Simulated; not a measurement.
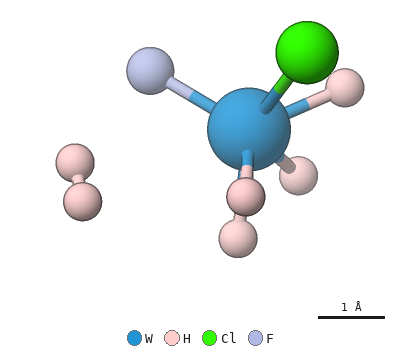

WH₆ClF, before the relaxation. The picture is a ball-and-stick view, seen from a free direction.

The run was meant to prepare an end point of a later path (reaction) calculation, from a guessed geometry; whether the relaxed structure still is that end point isn't judged here.

All numbers below come from RKS PBE-D4/def2-SVP.

The input:
```yaml
crystal:
  periodic: [false, false, false]
  atoms:
    - { symbol: W, position_ang: [0.395969, 0.391867, -0.190951] }
    - { symbol: H, position_ang: [0.145188, 0.001843, 2.695906] }
    - { symbol: Cl, position_ang: [2.128406, -1.045469, -0.874377] }
    - { symbol: H, position_ang: [-0.917321, 1.043272, -1.046033] }
    - { symbol: H, position_ang: [-1.186796, 0.056302, 0.321837] }
    - { symbol: H, position_ang: [0.063036, -1.128889, 0.438305] }
    - { symbol: H, position_ang: [0.552333, 0.596464, -1.84833] }
    - { symbol: F, position_ang: [1.13479, 1.724805, 0.853477] }
    - { symbol: H, position_ang: [0.512395, 0.607906, 2.557065] }
basis:
  gaussian: { orbitals: def2-SVP }
hamiltonian:
  xc: pbe
  dispersion: d4
relax:
  f_tol: 0.03
  max_steps: 50
output:
  orbitals: {}
```

Run as
```bash
dft run input.yaml --threads 2 --pin off --max-ram 3072MiB --backend cpu --events-out ev --progress --plain --runs-dir out
```

Q: Where does the relaxation end?

A: The energy falls by 12.3 kJ/mol in 10 accepted moves (12 points after the start). Largest force component: 1.6 eV/Å at the start, 0.0044 eV/Å at the end. The line search rejected the trial steps at points 9, 11 of the run, counted from 0. The forces were under the threshold at step 5 (counted from 0), but the run went on from there. H9 moves most after the best rigid fit: 0.56 Å. By element the largest moves are H 0.56 Å, F 0.27 Å, W 0.15 Å, Cl 0.02 Å. Among the contacts that change: W1–H9 2.759 → 3.441 Å, W1–H2 2.924 → 3.357 Å, H2–H9 0.722 → 0.769 Å, W1–F8 1.848 → 1.838 Å. Among the angles between lasting bonds that change: H6–W1–F8 121.4° → 119.2°.

The structure at the end:

```xyz
9

W     0.3878    0.4465   -0.3296
H     0.1976   -0.1881    2.9609
Cl    2.1279   -1.0351   -0.8911
H    -0.9266    1.0219   -1.2370
H    -1.1944    0.1618    0.2165
H     0.0640   -0.9983    0.4616
H     0.5383    0.5006   -2.0000
F     1.1121    1.8453    0.6173
H     0.5213    0.4936    3.1083
```

The end point in the same view:

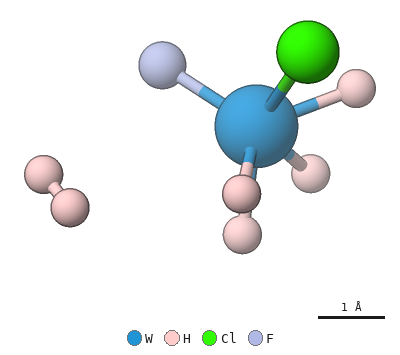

The PBE-D4/def2-SVP relaxation behind this (9 atoms in its input) took 22 s on 2 threads of AMD EPYC 7R32 (Zen 2), with a peak memory of 0.16 GiB. The host was shared, so the time is rough. The program was a development build.
